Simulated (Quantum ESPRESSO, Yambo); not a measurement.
# A GW chain in Yambo: MoSeS (2H monolayer (Janus)), part 2 of 2

How does a plane-wave GW calculation on MoSeS (2H monolayer (Janus)) run from the first input to the gap?

Quantum ESPRESSO 7.5 and Yambo 5.3.0; PBE and many-body steps on it, plane waves. Known limits of the many-body steps: not at the basis limit; no spin-orbit coupling.

So far. Step 2 (Ground state): The gap is indirect, with the least direct gap 0.006 eV higher. Step 3 (Empty states on the mesh, 6×6×1 mesh, 90 bands): On this mesh the gap is 1.560 eV.

### 4. Conversion and set-up

This step: Yambo 5.3.0; conversion and set-up on PBE, plane waves, norm-conserving pseudopotentials.

The states are converted to the many-body program's format and the q mesh is built.

On the command line:

```bash
$ (cd o/x.save; p2y > p2y.log; mv SAVE ../..); yambo > setup.log
```

The program printed:

```text
 Yambo, version 5.3.0

 [02] CORE Variables Setup
 =========================

  [02.01] Unit cells
  ==================

  Cell kind             :  HCP
  Atoms in the cell     :  Mo  S  Se
  number of Mo atoms    :  1
  number of S  atoms    :  1
  number of Se atoms    :  1

  List of atomic masses
  Mass of Mo    :  95.95000
  Mass of S     :  32.06000
  Mass of Se    :  78.97100

  List of atomic coordinates    : [cc]
  Mo1       : -0.62223E-09   3.5481       15.229      order 1
  S1       :   3.07278   1.77407  18.11682  order 2
  Se1       :   3.07278   1.77407  12.00716  order 3

  Alat factors          :   6.14557   5.32222  30.23562 [a.u.]
  Direct lattice volume :  988.9475 [a.u.]
  Direct lattice vectors:  A[ 1 ]  A[ 2 ]  A[ 3 ]
   A[ 1 ]:   1.0000      0.10652E-09   0.0000      [iru]
    6.1456      0.56692E-09   0.0000      [cc]
   A[ 2 ]: -0.500000  1.000000  0.000000  [iru]
  -3.072783  5.322216  0.000000  [cc]
   A[ 3 ]:  0.000000  0.000000  1.000000  [iru]
    0.00000   0.00000  30.23562  [cc]

  Recip. lattice volume :  0.250822 [a.u.]
  Recip. lattice vectors:  B[ 1 ]  B[ 2 ]  B[ 3 ]
   B[ 1 ]:  1.000000  0.500000  0.000000  [iku]
   1.022393  0.590279 -0.000000  [cc]
   B[ 2 ]: -0.10652E-09   1.0000       0.0000      [iku]
  -0.10890E-09   1.1806       0.0000      [cc]
   B[ 3 ]:  0.000000  0.000000  1.000000  [iku]
   0.000000 -0.000000  0.207807  [cc]

  [02.02] Symmetries
  ==================

  Inversion symmetry    : yes
  Spatial inversion     : no
  Inversion index       :   7
  K-space Time-reversal : yes
  Magnetic symmetries   : no
  Time-reversal derived K-space symmetries:   7  12
  Group table correct   : yes
  Symmetries units      :  [cc]

   [S  1]:   1.0000     -0.97749E-26   0.0000     -0.10553E-15   1.0000       0.0000       0.0000       0.0000       1.0000
   [S  2]: -0.500000  0.866025  0.000000 -0.866025 -0.500000  0.000000  0.000000  0.000000  1.000000
   [S  3]: -0.500000 -0.866025  0.000000  0.866025 -0.500000  0.000000  0.000000  0.000000  1.000000
   [S  4]:  -1.0000     -0.18450E-09   0.0000     -0.17753E-09   1.0000       0.0000       0.0000       0.0000       1.0000
   [S  5]:  0.500000  0.866025  0.000000  0.866025 -0.500000  0.000000  0.000000  0.000000  1.000000
   [S  6]:  0.500000 -0.866025  0.000000 -0.866025 -0.500000  0.000000  0.000000  0.000000  1.000000
   [S* 7]:  -1.0000      0.97749E-26  -0.0000      0.10553E-15  -1.0000      -0.0000      -0.0000      -0.0000      -1.0000
   [S* 8]:  0.500000 -0.866025 -0.000000  0.866025  0.500000 -0.000000 -0.000000 -0.000000 -1.000000
   [S* 9]:  0.500000  0.866025 -0.000000 -0.866025  0.500000 -0.000000 -0.000000 -0.000000 -1.000000
   [S*10]:   1.0000      0.18450E-09  -0.0000      0.17753E-09  -1.0000      -0.0000      -0.0000      -0.0000      -1.0000
   [S*11]: -0.500000 -0.866025 -0.000000 -0.866025  0.500000 -0.000000 -0.000000 -0.000000 -1.000000
[...]
K/Q-points units:
  rlu = crystal or reduced units; cc = cartesian coordinates; iku = interal k-units

  K [1]          [rlu]:  0.000000  0.000000  0.000000
         WF components:  17583
  K [2]          [rlu]: -0.73080E-26  0.16667       0.0000
         WF components:  17639
  K [3]          [rlu]: -0.14616E-25  0.33333       0.0000
         WF components:  17715
  K [4]          [rlu]:  0.17642E-25 -0.50000       0.0000
         WF components:  17688
  K [5]          [rlu]:  0.166667  0.166667  0.000000
         WF components:  17726
  K [6]          [rlu]:  0.166667  0.333333  0.000000
         WF components:  17745
  K [7]          [rlu]:  0.333333  0.333333  0.000000
         WF components:  17754

  [02.05] Energies & Occupations
  ==============================

  [X] === General ===
  [X] Electronic Temperature                        :  0.000000  0.000000 [eV K]
  [X] Bosonic    Temperature                        :  0.000000  0.000000 [eV K]
  [X] Finite Temperature mode                       : no
  [X] El. density                                   :  0.30025E+24 [cm-3]
  [X] Fermi Level                                   :  1.149715 [eV]

  [X] === Gaps and Widths ===
  [X] Conduction Band Min                           :  1.559725 [eV]
  [X] Valence Band Max                              :  0.000000 [eV]
  [X] Filled Bands                                  :  22
  [X] Empty Bands                                   :   23   90
  [X] Direct Gap                                    :  1.565663 [eV]
  [X] Direct Gap localized at k                     :   7
  [X] Indirect Gap                                  :  1.559725 [eV]
  [X] Indirect Gap between kpts                     :   1   7
  [X] Last valence band width                       :  0.883112 [eV]
  [X] 1st conduction band width                     :  1.241595 [eV]

  E @ K [1]:  [eV]
  -207.7329 -147.2341 -147.2341 -147.1775  -60.8450  -47.4289  -47.4289  -47.3793
[...]
occ @ K [1]
[...]
E @ K [2]:  [eV]
[...]
occ @ K [2]
[...]
E @ K [3]:  [eV]
[...]
occ @ K [3]
[...]
E @ K [4]:  [eV]
[...]
occ @ K [4]
[...]
E @ K [5]:  [eV]
[...]
occ @ K [5]
[...]
E @ K [6]:  [eV]
[...]
occ @ K [6]
[...]
E @ K [7]:  [eV]
[...]
occ @ K [7]
[...]
0.000000  0.000000  0.000000  0.000000  0.000000  0.000000  0.000000  0.000000
   0.000000  0.000000  0.000000  0.000000  0.000000  0.000000  0.000000  0.000000

 [03] Transferred momenta grid and indexing
 ==========================================

 IBZ Q-points                                      :   7
 BZ  Q-points                                      :   36

 K/Q-points units:
 rlu = crystal or reduced units; cc = cartesian coordinates; iku = interal k-units

 Q [1]          [rlu]:  0.000000  0.000000  0.000000
 Q [2]          [rlu]: -0.20310E-16  0.16667       0.0000
 Q [3]          [rlu]: -0.40620E-16  0.33333       0.0000
 Q [4]          [rlu]:  0.60929E-16 -0.50000       0.0000
 Q [5]          [rlu]:  0.166667  0.166667  0.000000
 Q [6]          [rlu]:  0.166667  0.333333  0.000000
 Q [7]          [rlu]:  0.333333  0.333333  0.000000

  [03.01] X indexes
  =================

   [03.01.01] Sigma indexes
   ========================

 [06] Game Over & Game summary
```

### 5. Screening and self-energy, 6×6×1 mesh, 90 bands, screening to 108.8 eV

Now the one-shot GW correction: screening in the RPA, then the self-energy of the levels asked for.

This step: G0W0 on PBE, plane waves, norm-conserving pseudopotentials.

Input file gw1.in:

```
HF_and_locXC
gw0
dyson
ppa
em1d
rim_cut
rim_w
RandQpts= 3000000
RandGvec= 100 RL
CUTGeo= "slab z"
RandGvecW= 9 RL
EXXRLvcs= 104 Ry
VXCRLvcs= 416 Ry
Chimod= "HARTREE"
% BndsRnXp
 1 | 90 |
%
NGsBlkXp= 8 Ry
% LongDrXp
 1 | 1 | 0 |
%
% GbndRnge
 1 | 90 |
%
DysSolver= "n"
ExtendOut
PPAPntXp= 27.21138 eV
% QPkrange
 1 | 1 | 21 | 24 |
 7 | 7 | 21 | 24 |
%
```

On the command line:

```bash
$ OMP_NUM_THREADS=2 mpirun -n 4 yambo -F gw1.in -J gw1 -C gw1 > gw1.log
```

The program printed:

```text
 Yambo, version 5.3.0

 [02] CORE Variables Setup
 =========================

  [... cell, symmetries and grids as in the set-up ...]

  [02.05] Energies & Occupations
  ==============================

  [X] === General ===
  [X] Electronic Temperature                        :  0.000000  0.000000 [eV K]
  [X] Bosonic    Temperature                        :  0.000000  0.000000 [eV K]
  [X] Finite Temperature mode                       : no
  [X] El. density                                   :  0.30025E+24 [cm-3]
  [X] Fermi Level                                   :  1.149715 [eV]

  [X] === Gaps and Widths ===
  [X] Conduction Band Min                           :  1.559725 [eV]
  [X] Valence Band Max                              :  0.000000 [eV]
  [X] Filled Bands                                  :  22
  [X] Empty Bands                                   :   23   90
  [X] Direct Gap                                    :  1.565663 [eV]
  [X] Direct Gap localized at k                     :   7
  [X] Indirect Gap                                  :  1.559725 [eV]
  [X] Indirect Gap between kpts                     :   1   7
  [X] Last valence band width                       :  0.883112 [eV]
  [X] 1st conduction band width                     :  1.241595 [eV]

 [03] Transferred momenta grid and indexing
 ==========================================

 IBZ Q-points                                      :   7
 BZ  Q-points                                      :   36

 K/Q-points units:
 rlu = crystal or reduced units; cc = cartesian coordinates; iku = interal k-units

 Q [1]          [rlu]:  0.000000  0.000000  0.000000
 Q [2]          [rlu]: -0.20310E-16  0.16667       0.0000
 Q [3]          [rlu]: -0.40620E-16  0.33333       0.0000
 Q [4]          [rlu]:  0.60929E-16 -0.50000       0.0000
 Q [5]          [rlu]:  0.166667  0.166667  0.000000
 Q [6]          [rlu]:  0.166667  0.333333  0.000000
 Q [7]          [rlu]:  0.333333  0.333333  0.000000

 [04] Coloumb potential Random Integration (RIM)
 ===============================================

 Performing RIM of v_slab

  [04.01] RIM initialization
  ==========================

  * Diagonal components only detected *

  8 x (sBL volume)        :  0.055738 [a.u.]
  sBZ random points       :  3000000
  Points outside the sBZ  :  24000829
  RL volume               :  0.250822 [a.u.]
  Integrated volume       :  0.250814 [a.u.]

  [04.02] RIM integrals
  =====================

  Gamma point sphere radius             :  0.046200 [a.u.]
  Points outside the sphere             :  2398884
  [Int_sBZ(q=0) 1/q^2]*(Vol_sBZ)^(-1/3) =:  7.607163
                                 should be <:  7.795600

  Summary of Coulomb integrals for non-metallic bands |Q|[au] RIM/Bare

  Q [1] 0.100000E-4 0.975828 * Q [2] 0.196760 1.060921
  Q [5] 0.340798 1.039767 * Q [3] 0.393519 1.031952
  Q [6] 0.520577 1.019675 * Q [4] 0.590279 1.015606
  Q [7] 0.681596 1.011626
  Non-periodic chartesian directions : none
  Optical renormalization            :  30.23562 [au]
  Polarizability dimension           : length

 [05] Coloumb potential CutOffslab
 =================================

 Cut directionsZ
 Slab Cutoff:Z
 Symmetry test passed : yes

 [06] Dipoles
 ============

  [06.01] Setup: observables and procedures
  =========================================

  [WARNING] [x,Vnl] slows the Dipoles computation. To neglect it rename the ns.kb_pp file

 [07] Dynamic Dielectric Matrix (PPA)
 ====================================

 [WR./gw1//ndb.pp]---------------------------------------------------------------
  Brillouin Zone Q/K grids (IBZ/BZ)                :    7   36    7   36
  RL vectors                                       :  21345 [WF]
  Coulomb cutoff potential                         : slab z
  Electronic Temperature                           :  0.000000 [K]
  Bosonic    Temperature                           :  0.000000 [K]
  PPA    diel. fun.  energies                      : Perdew, Burke & Ernzerhof(X)+Perdew, Burke & Ernzerhof(C)
  wavefunctions                                    : Perdew, Burke & Ernzerhof(X)+Perdew, Burke & Ernzerhof(C)
  Global Gauge                                     : length
  X matrix size                                    :   393
  X band range                                     :    1   90
  X e/h energy range                               : -1.000000 -1.000000 [eV]
  X Time ordering                                  : R
  X Hxc Kernel                                     : HARTREE
  X Drude frequency                                :  0.000000  0.000000
  X poles                                          :  100.0000 [o/o]
  RL vectors in the sum                            :  21345
  [r,Vnl] included                                 : yes
  Field direction                                  :  0.707107E-5  0.707107E-5   0.00000
  BZ energy Double Grid                            : no
  BZ energy DbGd points                            : 0
  BZ Q point size factor                           : -1.000000
  X Optical Averaged directions                    : none

 [08] Local Exchange-Correlation + Non-Local Fock
 ================================================

 [VXC] Plane waves :  141473
 [EXS] Plane waves :  17607

 QP @ state[ 1 ] K range:  1  1
 QP @ state[ 1 ] b range:  21  24
 QP @ state[ 2 ] K range:   7   7
 QP @ state[ 2 ] b range:  21  24

 [xc] Functional : Perdew, Burke & Ernzerhof(X)+Perdew, Burke & Ernzerhof(C)
 [xc] LIBXC used to calculate xc functional
  PP Number of Atomic Species                      :  3
  NLCC RL compoments                               :  141473
  PP Number of Atomic Species                      :  3
  NLCC RL compoments                               :  141473

 [xc] E_xc :  -35.40891 [Ha]
      E_xc :  -70.81782 [Ry]

  Local XC kind (lXC) : Perdew, Burke & Ernzerhof(X)+Perdew, Burke & Ernzerhof(C)
  Non-Local XC kind (nlXC) : Hartree-Fock

  Corrections @ K [1] :  [eV]
 <21|nlXC|21> = -18.02005 -0.51940E-17 <21|lXC|21> = -16.63566  0.18882E-15
 <22|nlXC|22> = -16.25639  0.49559E-17 <22|lXC|22> = -15.27093  0.000000
 <23|nlXC|23> = -11.36152  0.25794E-17 <23|lXC|23> = -15.76191  0.56645E-15
 <24|nlXC|24> = -11.36152  0.26207E-18 <24|lXC|24> = -15.76191  0.000000

  Corrections @ K [7] :  [eV]
 <21|nlXC|21> = -17.84260  0.14195E-16 <21|lXC|21> = -14.94058  0.000000
 <22|nlXC|22> = -16.80310 -0.24268E-17 <22|lXC|22> = -16.37047  0.000000
 <23|nlXC|23> = -13.43369 -0.10206E-17 <23|lXC|23> = -17.55881  0.000000
 <24|nlXC|24> = -10.74410  0.36819E-17 <24|lXC|24> = -15.54066  0.000000

  [08.01] Hartree-Fock occupations report
  =======================================

  [Hartree-Fock] === General ===
  [Hartree-Fock] Electronic Temperature             :  0.000000  0.000000 [eV K]
  [Hartree-Fock] Bosonic    Temperature             :  0.000000  0.000000 [eV K]
  [Hartree-Fock] Finite Temperature mode            : no
  [Hartree-Fock] El. density                        :  0.30025E+24 [cm-3]
  [Hartree-Fock] Fermi Level                        :  1.149715 [eV]

  [Hartree-Fock] === Gaps and Widths ===
  [Hartree-Fock] Conduction Band Min                :  1.733087 [eV]
  [Hartree-Fock] Valence Band Max                   : -0.241155 [eV]
  [Hartree-Fock] Filled Bands                       :  22
  [Hartree-Fock] Empty Bands                        :   23   90
  [Hartree-Fock] Direct Gap                         :  2.322816 [eV]
  [Hartree-Fock] Direct Gap localized at k          :   5
  [Hartree-Fock] Indirect Gap                       :  1.974241 [eV]
  [Hartree-Fock] Indirect Gap between kpts          :   2   5
  [Hartree-Fock] Last valence band width            :  0.744302 [eV]
  [Hartree-Fock] 1st conduction band width          :  5.468616 [eV]

 [09] Dyson equation: Newton solver
 ==================================

  [09.01] RIM-W interpolation
  ===========================

  [WARNING] RIM-W works only for 2D semiconductors with slab cutoff
  Found compatible q grid: 2D
  q_min[ 1 ]:  0.16667      0.17559E-11   0.0000     [rlu]
   0.166667  0.083333  0.000000 [iku]
  q_min[ 2 ]:  0.20310E-16  0.16667       0.0000     [rlu]
  -0.17753E-10  0.16667       0.0000     [iku]
  G-vectors :   9
  G-vectors loaded:   63
  Number of interpolated frequencies:  2

  Evaluating coefficients q = 0
  Evaluating coefficients q = 0

  [09.02] RIM-W integrals
  =======================

  8 x (sBL volume)        :  0.055738 [a.u.]
  sBZ random points       :  3000000
  Points outside the sBZ  :  24000829
  RL volume               :  0.250822 [a.u.]
  Integrated volume       :  0.250814 [a.u.]

  [09.03] RIM integrals
  =====================

  Comparison between head Wc = W - v averages: < Wc > [au] RIM-W/RIM

   < -Wc [Q = 1] > 0.426258E-1 0.648265E-4 * < -Wc [Q = 2] > 0.005439 0.005232
   < -Wc [Q = 3] > 0.949291E-3 0.930496E-3 * < -Wc [Q = 4] > 0.320036E-3 0.316630E-3
   < -Wc [Q = 5] > 0.001384 0.001349 * < -Wc [Q = 6] > 0.452576E-3 0.447397E-3
   < -Wc [Q = 7] > 0.215496E-3 0.214039E-3

  Comparison between head Wc = W - v averages: < Wc > [au] RIM-W/RIM

   < -Wc [G = 1,G`=0] > 0.426258E-1 0.648265E-4 * < -Wc [G = 2,G`=0] >-0.002814 0.000000
   < -Wc [G = 3,G`=0] >-0.002814 0.000000 * < -Wc [G = 4,G`=0] > 0.221478E-4  0.00000
   < -Wc [G = 5,G`=0] > 0.221459E-4  0.00000 * < -Wc [G = 6,G`=0] > 0.175508E-3  0.00000
   < -Wc [G = 7,G`=0] > 0.175509E-3  0.00000 * < -Wc [G = 8,G`=0] >-0.338396E-4  0.00000
   < -Wc [G = 9,G`=0] >-0.338391E-4  0.00000

 [10] G0W0 (W PPA)
 =================

 [  GW  ] Bands range     :    1   90
 [GW/PPA] G damping       :  0.100000 [eV]

 QP @ state[ 1 ] K range:  1  1
 QP @ state[ 1 ] b range:  21  24
 QP @ state[ 2 ] K range:   7   7
 QP @ state[ 2 ] b range:  21  24

  Sc/G bands                                       :    1   90
  Sc/G damping                                     :  0.100000 ev
  Sc bands terminator                              : no
  Sx RL components                                 :  17607

  QP @ state[ 1 ] K range                          :  1  1
  QP @ state[ 1 ] b range                          :  21  24
  QP @ state[ 2 ] K range                          :   7   7
  QP @ state[ 2 ] b range                          :  21  24
  GF energies kind                                 : Perdew, Burke & Ernzerhof(X)+Perdew, Burke & Ernzerhof(C)
  GF WF`s kind                                     : Perdew, Burke & Ernzerhof(X)+Perdew, Burke & Ernzerhof(C)
  Xs energies kind                                 : Perdew, Burke & Ernzerhof(X)+Perdew, Burke & Ernzerhof(C)
  Xs WF`s kind                                     : Perdew, Burke & Ernzerhof(X)+Perdew, Burke & Ernzerhof(C)

 [14] Game Over & Game summary
```

Numbers from this step:

```
G0W0 gap on the points computed              : 2.431 eV
starting gap on the mesh                     : 1.560 eV
k of the valence top                         : 0.3333, 0.3333, 0
k of the conduction bottom                   : 0.3333, 0.3333, 0
least direct G0W0 gap on the computed points : 2.431 eV
Z at the valence top                         : 0.7376
Z at the conduction bottom                   : 0.7319
```

The gap on the mesh goes from 1.56 eV to 2.43 eV, a correction of +0.87 eV.

Limits: finite bands, cutoff and mesh; no spin-orbit coupling. v1 is the top filled band, c1 the lowest empty one. The levels before and after the correction (eV, zero at the valence-band top of each column):

```
           conduction bottom  valence top
Kohn-Sham               1.56         0.00
     G0W0               2.43         0.00
```

```
                        level  energy (eV)
Kohn-Sham  (0.333 0.333 0) v2       -2.089
Kohn-Sham  (0.333 0.333 0) v1       -0.006
Kohn-Sham  (0.333 0.333 0) c1        1.560
Kohn-Sham  (0.333 0.333 0) c2        2.838
     G0W0  (0.333 0.333 0) v2       -2.567
     G0W0  (0.333 0.333 0) v1        0.000
     G0W0  (0.333 0.333 0) c1        2.431
     G0W0  (0.333 0.333 0) c2        3.621
```

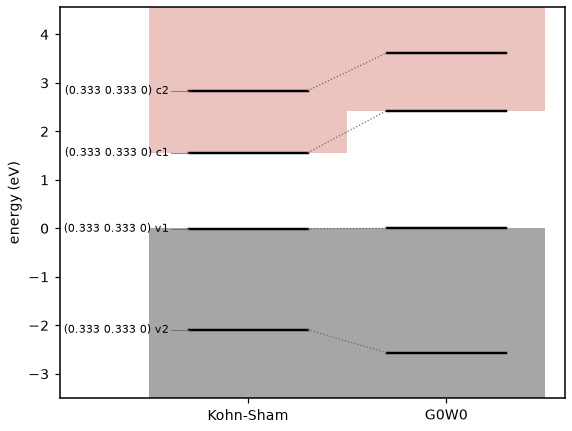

Levels before and after the correction. Shaded: valence and conduction bands.

### 6. Where the time went

Times are wall times on the hardware named with each run, good to a factor of about two.

```csv
step,time,memory (GiB)
ground state,25 s,1.4
empty states on the mesh,12 s,1.1
```

### 7. Summary of results

```json
{
 "PBE gap": "1.56 eV, indirect (only 6 meV under the direct gap)",
 "G0W0 gap on the mesh": "2.43 eV",
 "GW settings": "6×6×1 mesh, 90 bands, screening to 108.8 eV, Godby-Needs plasmon pole",
 "known limits": "not at the basis limit; no spin-orbit coupling"
}
```

**Reading.** G0W0 moves the gap on the mesh from 1.56 eV to 2.43 eV (+0.87 eV), with Z of 0.74 and 0.73 at the edges. Only 2 of the mesh's irreducible points were corrected, so a valley elsewhere could overtake. The dearest step here is «screening and self-energy». Against experiment, by G0W0@PBE: the direct gap of 2.43 eV lies +0.68 eV from the measured 1.755 eV (exciton, 77 K, on SiO2/Si, 2021). An exciton line or allowed optical edge lies below the quasiparticle gap by the binding energy; a forbidden edge can push the onset above it. The computed sheet is free-standing; a substrate or cover screens it further and lowers both gap and binding, while the exciton line moves little. The calculation has static nuclei and no excitons; a measured gap holds zero-point and thermal motion, which mostly lowers it. Bands and cutoff are finite, so the gap is not at the basis limit. The miss can reach some tenths of an eV and take either sign; the mesh is an error of its own. In the G0W0 run levels were corrected at 2 k points alone, so a gap called «on the mesh» is the least over those, and an edge elsewhere would be missed. The many-body steps are scalar-relativistic: spin-orbit coupling is not in them.

[Paths, hosts, dates, memory and timing lines, banners, echoed tables and standing remarks are left out of the program output.]

[Logs are printed without paths, hosts, clocks, repeated set-up lines and the standing remarks that a program may print on its own settings, such as how far it seeks lower states.]

[Runs of the session that timed out or met a known fault of the program may be left out.]

[Hosts, paths, dates, database ids (printed as entryN), source tags and the programs' standing remarks are cut or masked in the printed files.]
